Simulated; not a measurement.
## Run report: GeNH₆Cl, geometry relaxation (part 1 of 2)

GeNH₆Cl, computed with UKS BLYP-D4/def2-SVP.

The input holds or restrains some coordinates. It belongs to a series of runs on one base structure; here: pulled along the bonds that form and break, towards end B. Figures and captions count atoms from 1; the log counts them from 0 in places.

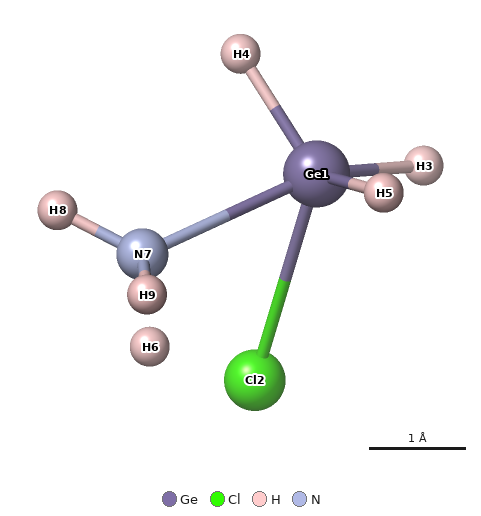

The structure as given in the input (ball-and-stick view, seen at an oblique angle; atoms are numbered from 1 in the order of the input). Sticks mark near contacts. Bond lengths as drawn: Cl–Ge 2.59 Å, Ge–H 1.51 to 1.53 Å, Ge–N 2.23 Å and H–N 1.01 Å.

Input
```yaml
crystal:
  periodic: [false, false, false]
  atoms:
    - { symbol: Ge, position_ang: [-0.6239, 0.5844, -0.6582] }
    - { symbol: Cl, position_ang: [0.4031, -1.6801, -1.3927] }
    - { symbol: H, position_ang: [-1.2656, 0.5677, -2.0525] }
    - { symbol: H, position_ang: [-1.7971, 0.6059, 0.2894] }
    - { symbol: H, position_ang: [0.3127, 1.7629, -0.6737] }
    - { symbol: H, position_ang: [0.8445, -1.2556, 0.2529] }
    - { symbol: "N", position_ang: [0.5724, -0.222, 1.0476] }
    - { symbol: H, position_ang: [0.1078, -0.574, 1.8736] }
    - { symbol: H, position_ang: [1.4461, 0.2108, 1.3136] }
magnetization:
  spin_polarized: true
basis:
  gaussian: { orbitals: def2-SVP }
hamiltonian:
  xc: blyp
  dispersion: d4
relax:
  f_tol: 0.15
  max_steps: 25
  restrain:
    - { distance: [0, 6], at: 1.91, k: 30.0 }
    - { distance: [5, 1], at: 1.33, k: 30.0 }
    - { distance: [0, 1], at: 3.52, k: 30.0 }
    - { distance: [5, 6], at: 2.32, k: 30.0 }
output:
  orbitals: {}
```

Machine: 2 threads of Arm Neoverse V1, 24 GiB of memory available, shared host.

Command:
```bash
dft run input.yaml --threads 2 --pin off --max-ram 3072MiB --backend cpu --events-out ev --progress --plain --runs-dir out
```

Output
```
The last accepted step is kept in [file] (removed where the run ends without a failure and the disk answers)
Engine: dft, aarch64-unknown-linux-gnu
Functional definition: BLYP
  parameter beta = 0.0042
  parameter a = 0.04918
  parameter b = 0.132
  parameter c = 0.2533
  parameter d = 0.349
  exchange = b88_x(beta = beta)
  correlation = lyp_c(a = a, b = b, c = c, d = d)
1066 factors; their error is unknown
mean field evaluation 1: about -70608.3026 eV, gradient 4.5e1 eV
mean field evaluation 2: about -70568.6165 eV, gradient 8.9e1 eV
mean field evaluation 4: about -70615.7734 eV, gradient 8.7e0 eV
mean field evaluation 8: about -70616.1920 eV, gradient 1.6e-1 eV
mean field evaluation 16: about -70616.1301 eV, gradient 1.5e-4 eV
mean field -70616.13011822 eV, -2595.0949165124 hartree, gradient 1.7e-5 eV, S^2 0.000000; 0 other end points of the search recorded, 0 dependent functions left out
the calculation of the forces begins
reference -70616.13045263 eV, -2595.0949288017 hartree; 31, 31 occupied and 63, 63 virtual orbitals, 1066 factors
relax step   1: F+E_penalty+E_count = -70616.49614943 eV  Δ(F+E_penalty+E_count) = +0.000e0 eV  max|allowed force component| = 2.730e0 eV/Å  E_restraint = 31.83925900 eV  max|allowed force component, restraints' pulls added| = 2.789e1 eV/Å  Δτ_max = 0.0000 Å  (30 SCF iters, accepted)
  distance Ge 0 - N 6 = 2.2341 Å
  distance H 5 - Cl 1 = 1.7559 Å
  distance Ge 0 - Cl 1 = 2.5927 Å
  distance H 5 - N 6 = 1.3319 Å
these checks for a lower state are left out or cut short: starts, cluster_reference, orbital_swaps, neighbouring_geometries, increment
1066 factors; their error is unknown
mean field -70615.31725557 eV, -2595.0650443610 hartree, gradient 1.8e-5 eV, S^2 0.000000; 0 other end points of the search recorded, 0 dependent functions left out
the calculation of the forces begins
reference -70615.31758842 eV, -2595.0650565929 hartree; 31, 31 occupied and 63, 63 virtual orbitals, 1066 factors
relax step   2: F+E_penalty+E_count = -70615.67616253 eV  Δ(F+E_penalty+E_count) = +8.200e-1 eV  max|allowed force component| = 1.841e0 eV/Å  E_restraint = 14.67788530 eV  max|allowed force component, restraints' pulls added| = 1.957e1 eV/Å  Δτ_max = 0.1949 Å  (35 SCF iters, accepted)
  distance Ge 0 - N 6 = 2.1574 Å
  distance H 5 - Cl 1 = 1.5882 Å
  distance Ge 0 - Cl 1 = 2.9047 Å
  distance H 5 - N 6 = 1.6330 Å
these checks for a lower state are left out or cut short: starts, cluster_reference, orbital_swaps, neighbouring_geometries, increment
1066 factors; their error is unknown
mean field evaluation 32: about -70615.1280 eV, gradient 5.6e-4 eV
mean field -70615.12796849 eV, -2595.0580881893 hartree, gradient 1.3e-5 eV, S^2 0.000000; 0 other end points of the search recorded, 0 dependent functions left out
the calculation of the forces begins
reference -70615.12830119 eV, -2595.0581004158 hartree; 31, 31 occupied and 63, 63 virtual orbitals, 1066 factors
relax step   3: F+E_penalty+E_count = -70615.47487573 eV  Δ(F+E_penalty+E_count) = +2.013e-1 eV  max|allowed force component| = 2.138e0 eV/Å  E_restraint = 4.70629239 eV  max|allowed force component, restraints' pulls added| = 1.022e1 eV/Å  Δτ_max = 0.1949 Å  (35 SCF iters, accepted)
  distance Ge 0 - N 6 = 2.0731 Å
  distance H 5 - Cl 1 = 1.4320 Å
  distance Ge 0 - Cl 1 = 3.1396 Å
  distance H 5 - N 6 = 1.9566 Å
these checks for a lower state are left out or cut short: starts, cluster_reference, orbital_swaps, neighbouring_geometries, increment
1066 factors; their error is unknown
mean field -70615.53197439 eV, -2595.0729351319 hartree, gradient 1.7e-5 eV, S^2 0.000000; 0 other end points of the search recorded, 0 dependent functions left out
the calculation of the forces begins
reference -70615.53231507 eV, -2595.0729476521 hartree; 31, 31 occupied and 63, 63 virtual orbitals, 1066 factors
relax step   4: F+E_penalty+E_count = -70615.86240712 eV  Δ(F+E_penalty+E_count) = -3.875e-1 eV  max|allowed force component| = 1.502e0 eV/Å  E_restraint = 0.19321119 eV  max|allowed force component, restraints' pulls added| = 3.019e0 eV/Å  Δτ_max = 0.1957 Å  (33 SCF iters, accepted)
  distance Ge 0 - N 6 = 1.9449 Å
  distance H 5 - Cl 1 = 1.3138 Å
  distance Ge 0 - Cl 1 = 3.4221 Å
  distance H 5 - N 6 = 2.2775 Å
these checks for a lower state are left out or cut short: starts, cluster_reference, orbital_swaps, neighbouring_geometries, increment
1066 factors; their error is unknown
mean field -70616.15901818 eV, -2595.0959785662 hartree, gradient 7.5e-6 eV, S^2 0.000000; 0 other end points of the search recorded, 0 dependent functions left out
the calculation of the forces begins
reference -70616.15936532 eV, -2595.0959913237 hartree; 31, 31 occupied and 63, 63 virtual orbitals, 1066 factors
relax step   5: F+E_penalty+E_count = -70616.48386791 eV  Δ(F+E_penalty+E_count) = -6.215e-1 eV  max|allowed force component| = 8.229e-1 eV/Å  E_restraint = 0.00747659 eV  max|allowed force component, restraints' pulls added| = 5.797e-1 eV/Å  Δτ_max = 0.1945 Å  (30 SCF iters, accepted)
  distance Ge 0 - N 6 = 1.9077 Å
  distance H 5 - Cl 1 = 1.3148 Å
  distance Ge 0 - Cl 1 = 3.5155 Å
  distance H 5 - N 6 = 2.3045 Å
these checks for a lower state are left out or cut short: starts, cluster_reference, orbital_swaps, neighbouring_geometries, increment
1066 factors; their error is unknown
mean field -70616.40912356 eV, -2595.1051697695 hartree, gradient 1.5e-5 eV, S^2 0.000000; 0 other end points of the search recorded, 0 dependent functions left out
the calculation of the forces begins
reference -70616.40946962 eV, -2595.1051824872 hartree; 31, 31 occupied and 63, 63 virtual orbitals, 1066 factors
relax step   6: F+E_penalty+E_count = -70616.73785885 eV  Δ(F+E_penalty+E_count) = -2.540e-1 eV  max|allowed force component| = 8.518e-1 eV/Å  E_restraint = 0.00234096 eV  max|allowed force component, restraints' pulls added| = 7.540e-1 eV/Å  Δτ_max = 0.2000 Å  (29 SCF iters, accepted)
  distance Ge 0 - N 6 = 1.9008 Å
  distance H 5 - Cl 1 = 1.3306 Å
  distance Ge 0 - Cl 1 = 3.5222 Å
  distance H 5 - N 6 = 2.3118 Å
these checks for a lower state are left out or cut short: starts, cluster_reference, orbital_swaps, neighbouring_geometries, increment
1066 factors; their error is unknown
mean field -70616.61416713 eV, -2595.1127049817 hartree, gradient 1.4e-5 eV, S^2 0.000000; 0 other end points of the search recorded, 0 dependent functions left out
the calculation of the forces begins
reference -70616.61451484 eV, -2595.1127177601 hartree; 31, 31 occupied and 63, 63 virtual orbitals, 1066 factors
relax step   7: F+E_penalty+E_count = -70616.94257505 eV  Δ(F+E_penalty+E_count) = -2.047e-1 eV  max|allowed force component| = 6.100e-1 eV/Å  E_restraint = 0.01214743 eV  max|allowed force component, restraints' pulls added| = 5.744e-1 eV/Å  Δτ_max = 0.1949 Å  (28 SCF iters, accepted)
  distance Ge 0 - N 6 = 1.8902 Å
  distance H 5 - Cl 1 = 1.3290 Å
  distance Ge 0 - Cl 1 = 3.5372 Å
  distance H 5 - N 6 = 2.3090 Å
these checks for a lower state are left out or cut short: starts, cluster_reference, orbital_swaps, neighbouring_geometries, increment
1066 factors; their error is unknown
mean field evaluation 64: about -70616.6673 eV, gradient 3.5e0 eV
mean field -70616.67194426 eV, -2595.1148282521 hartree, gradient 1.8e-5 eV, S^2 0.000000; 0 other end points of the search recorded, 0 dependent functions left out
the calculation of the forces begins
reference -70616.67228807 eV, -2595.1148408869 hartree; 31, 31 occupied and 63, 63 virtual orbitals, 1066 factors
relax step   8: F+E_penalty+E_count = -70617.00130954 eV  Δ(F+E_penalty+E_count) = -5.873e-2 eV  max|allowed force component| = 6.360e-1 eV/Å  E_restraint = 0.01290157 eV  max|allowed force component, restraints' pulls added| = 9.745e-2 eV/Å  Δτ_max = 0.1966 Å  (28 SCF iters, accepted)
```

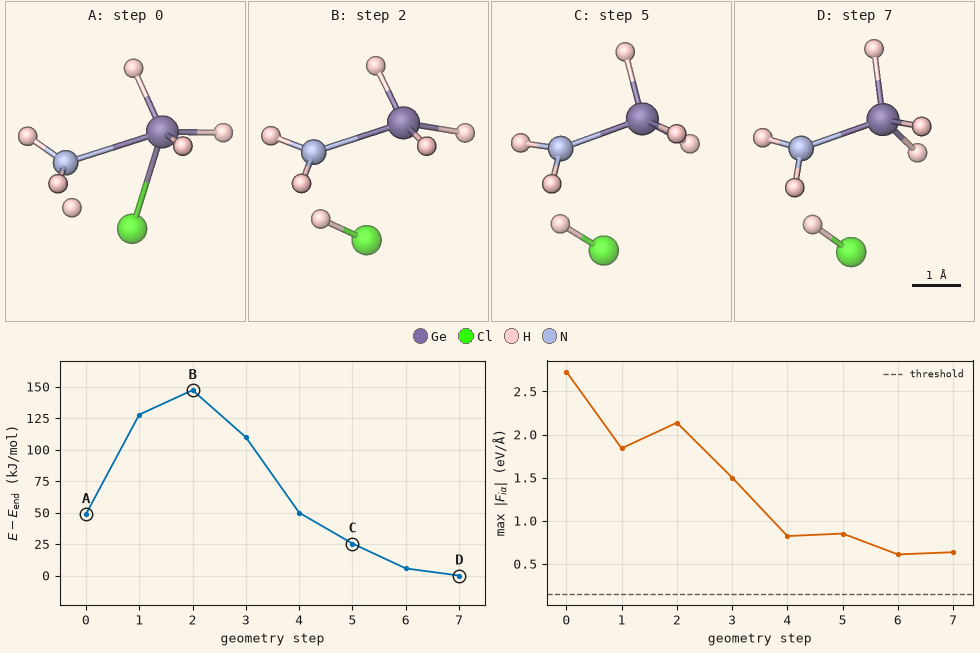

Frames of the restrained relaxation (ball-and-stick view, seen at a tilt) above the curves, on which the letters mark them (the first geometry is step 0 here and step 1 in the log).

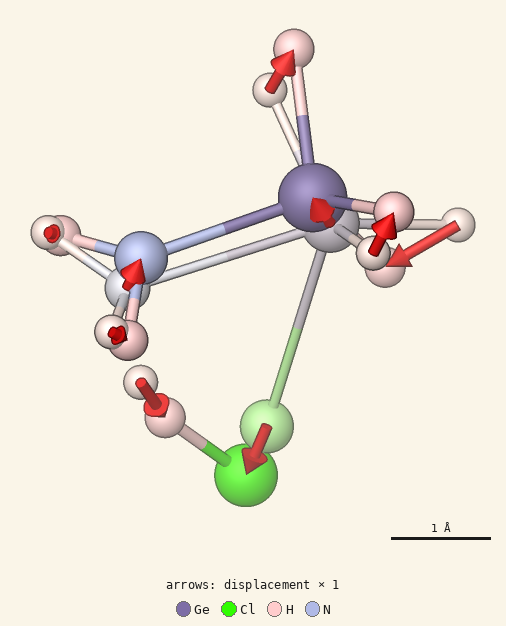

Start (faint) and end (solid) with the displacements as red arrows, at true length (ball-and-stick view, seen at a tilt). The two geometries are laid on each other by the best rigid fit. After 7 geometry steps the energy has fallen by 48.7 kJ/mol. The largest force component goes from 2.7 to 0.64 eV/Å. H3 moves most after the best rigid fit: 0.85 Å. Largest moves by element: H 0.85 Å, Cl 0.60 Å, Ge 0.46 Å, N 0.38 Å. Among the contacts that change: Ge1–Cl2 2.593 → 3.538 Å, Cl2–H6 1.756 → 1.319 Å, Ge1–N7 2.234 → 1.893 Å, Ge1–H5 1.505 → 1.554 Å. New bonds form: Cl2–H6 (1.76 → 1.32 Å). Among the angles that change: H3–Ge1–N7 156.0° → 117.7°, H4–Ge1–N7 86.7° → 104.8°, H5–Ge1–N7 87.6° → 104.8°. (Atoms are counted from 1 in the order of the input.)

Cost: the BLYP-D4/def2-SVP relaxation behind this (9 atoms in its input) took 24 s of wall time on 2 threads of Arm Neoverse V1. The machine was shared, and the program was a development build.
